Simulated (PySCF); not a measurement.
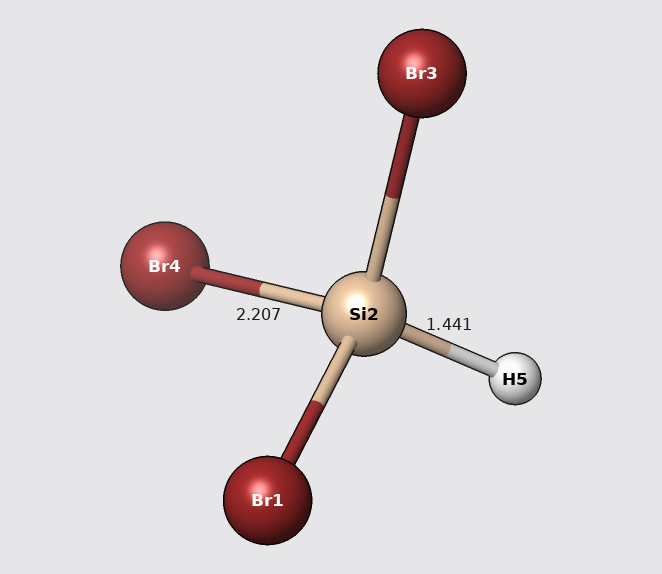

Bond lengths are marked in Å; every bond is drawn as one stick. Computed geometry: GFN2-xTB optimisation. No frequency run is at hand to confirm it as a minimum.

Assign a bond order to each marked bond.

Si2–Br4 single; Si2–H5 single.

Give the structure as SMILES.

Br[SiH](Br)Br

The TDDFT PBE0/def2-SVPD run behind this (5 atoms in its input) took 20 s on one thread (processor not recorded).
